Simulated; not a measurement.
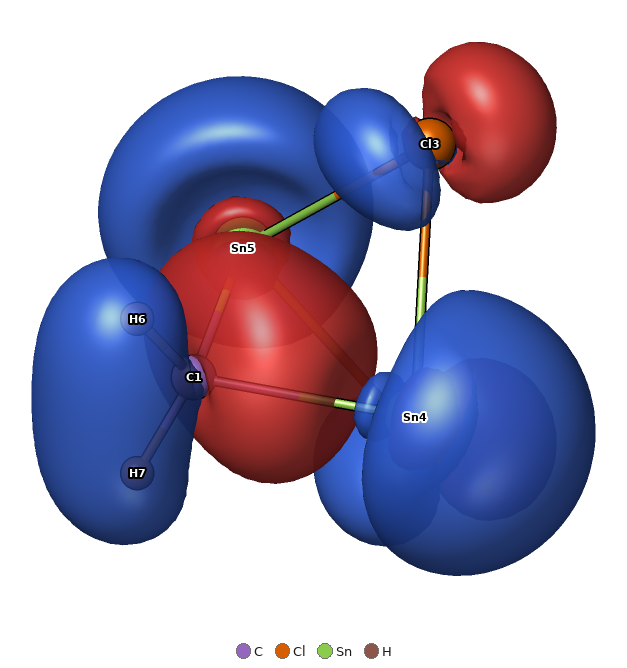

Figure 1: CH$_{2}$Cl$_{2}$Sn$_{2}$. The HOMO−1 at ±0.08 Å⁻³ᐟ² (blue and red are the two phases), seen at a tilt.

Geometry: BLYP-D3(BJ)/def2-SVP; core potentials replace the inner electrons of Sn.

All numbers below come from an electronic-structure code, isolated molecule in a Gaussian basis; Kohn-Sham density functional theory, functional PBE0.

```xyz
7

C    -0.3096   -0.4011   -0.3715
Cl    2.6271    0.8225    0.1122
Cl    0.8340   -1.2709    2.5079
Sn    1.5358   -1.6577   -0.0882
Sn    0.1806    1.0580    1.2704
H    -1.2452   -0.9659   -0.1755
H    -0.3499    0.0792   -1.3717
```

Describe this orbital and give its energy.

Answer. By Hirshfeld shares it lies mainly on C1 (about 30 %), Sn4 (about 20 %), Sn5 (about 20 %), Cl2 (about 5 %) and Cl3 (about 5 %). Its energy is −7.78 eV.

Cost: the run behind this (7 atoms in its input) took 16 s of wall time on 2 threads of Intel Xeon Platinum 8488C (Sapphire Rapids). The host was shared, so the time is rough. The program was a development build.
